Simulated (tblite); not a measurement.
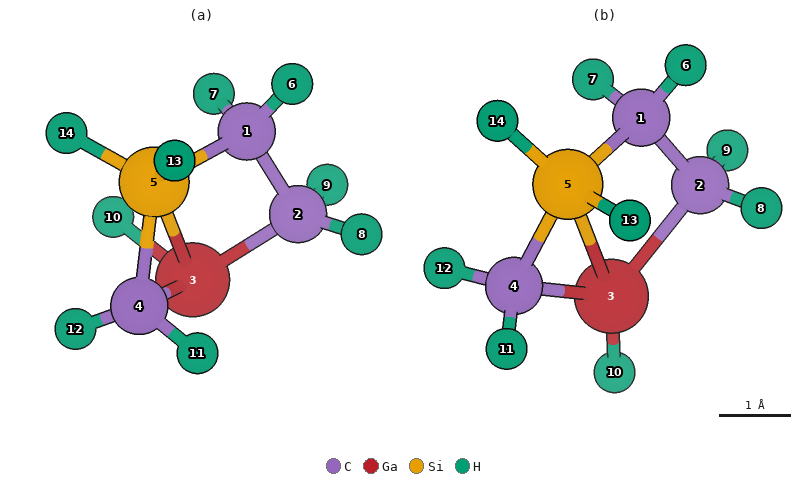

The structure of C₃H₉GaSi before (left) and after (right) a relaxation, at one scale.

The picture is a ball-and-stick view, seen from a free direction.

Level of theory: GFN2-xTB geometry optimisation, gas phase (tblite 0.8.0). 

### What changed between the two?

The largest move after the best rigid fit is that of H10, 2.64 Å. By element the largest moves are H 2.64 Å, C 0.64 Å, Ga 0.34 Å, Si 0.25 Å. Among the contacts that change: Ga3–Si5 2.814 → 3.008 Å, C2–Ga3 1.883 → 2.054 Å, Ga3–C4 2.181 → 2.050 Å, C4–Si5 1.819 → 1.906 Å. Among the angles between lasting bonds that change: Ga3–C4–H11 84.1° → 114.5°, Ga3–C4–H12 86.0° → 112.3°, Ga3–C2–H8 134.2° → 110.1°. After 116 geometry steps the energy has fallen by 46.1 kcal/mol. Cost: 0.59 s on 1 thread of Arm Neoverse V2 (shared host).
